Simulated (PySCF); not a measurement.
## Electronic structure of C₃H₅Cl in real space

Input

```
{"job": {"xc": "PBE0", "basis": "pcSseg-1", "kind": "nmr", "pop": true}, "charge": 0, "multiplicity": 1}
C      1.403127    -0.239538    -0.155746
C      0.291199     0.478801    -0.000192
C     -1.081153    -0.093996    -0.045489
Cl    -1.956019     0.196988     1.497752
H      2.390779     0.227847    -0.133100
H      1.367332    -1.322249    -0.312201
H      0.352791     1.559803     0.167633
H     -1.689961     0.377238    -0.830204
H     -1.064533    -1.178899    -0.213630
```

Command:

```sh
OMP_NUM_THREADS=1 python ens_run.py task.json out
```

Geometry: PBE0-D3(BJ)/def2-SVP.

Level of theory: PySCF, PBE0/pcSseg-1, SCF density, gas phase, non-relativistic.

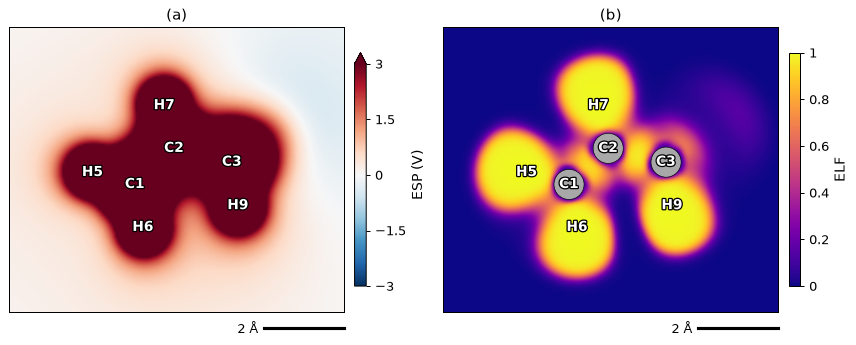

Figure 1. (a) electrostatic potential; (b) electron localisation function on the plane of atoms H5, C1 and H6. Grey discs cover the atomic cores in the ELF map.

Question: Describe what can be read from this map.

Answer: The plane passes through C and H nuclei.
C–C (1.33 Å): the ELF peaks at about 0.90 between the atoms; a short, multiple covalent bond.
C–H (1.09 Å): the ELF climbs to about 1 towards the hydrogen, as it does in any bond to H (an ordinary covalent bond to hydrogen).
C–C (1.49 Å): the ELF peaks at about 0.95 between the atoms, as expected for a covalent bond.
In this plane, outside the dense part of the molecule, the potential is most negative (−0.4 V) near Cl4, which lies off the plane.

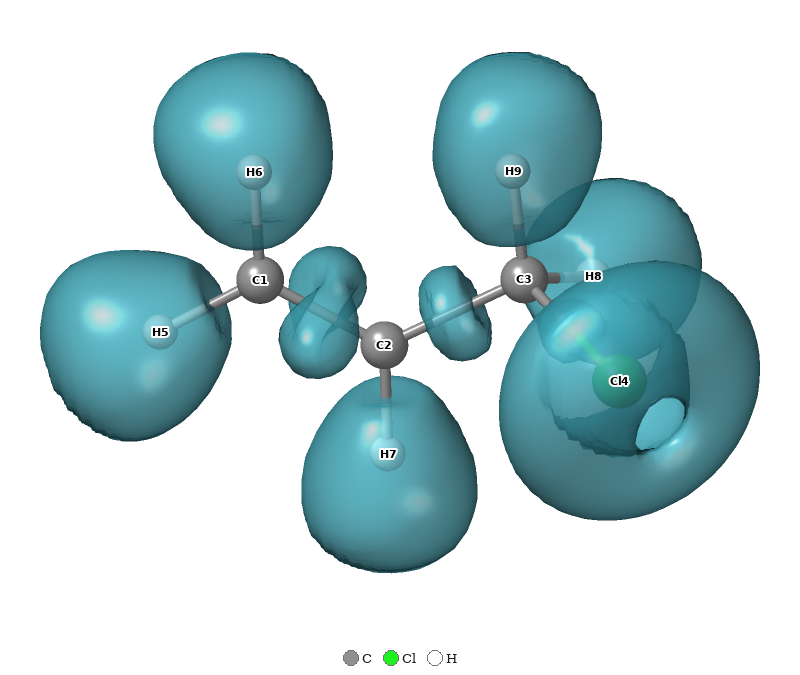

Figure 2. Isosurface of the ELF at 0.8 (cyan), seen at a tilt. Only the valence region is drawn (cores and ρ < 0.01 e/Å³ removed).

Question: What do the ELF domains correspond to?

Answer: At this value the surface marks out two regions between bonded C–C atoms (shared pairs), one region between bonded C–Cl atoms (shared pairs), five regions around hydrogen nuclei and one ring or bowl of non-bonding electrons around Cl. Profiles from the grid: C–Cl (1.80 Å): the ELF peaks at about 0.90 between the atoms, as expected for a covalent bond.

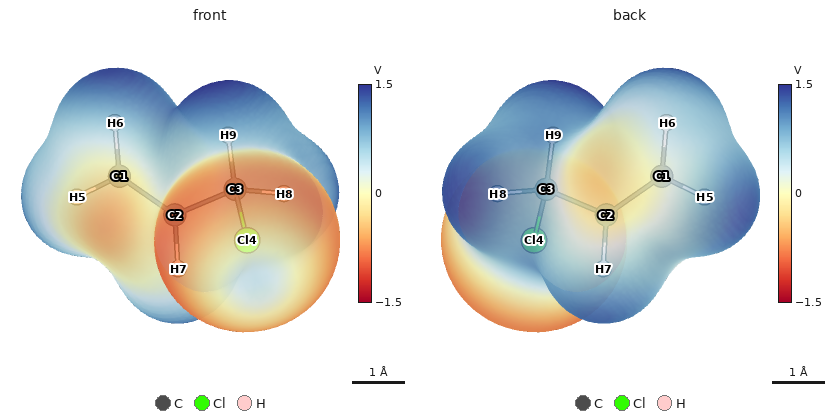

Figure 3. The molecular electrostatic potential painted on the density surface at 0.004 e/bohr³, seen from the front and from behind; red is negative and blue positive.

Question: Which sites attract a positive test charge, and which a negative one?

Answer: A positive charge is drawn to the negative regions and a negative charge to the positive ones. The most negative region (about −0.9 V) lies over Cl4, the most positive (about +1.5 V) over H6, H8 and H9. Cl4 shows a σ-hole: about +0.4 V at the tip opposite its bond, against about −0.7 V on its flanks.

Question: What dipole moment does the calculation give?

Answer: Its dipole moment is 2.10 D.

Cost: the PBE0/pcSseg-1 NMR shielding run behind this (9 atoms in its input) took 8.4 s of wall time on one thread of Arm Neoverse V1, with a peak memory of 0.44 GiB. The host was shared with other jobs, which can slow a run.
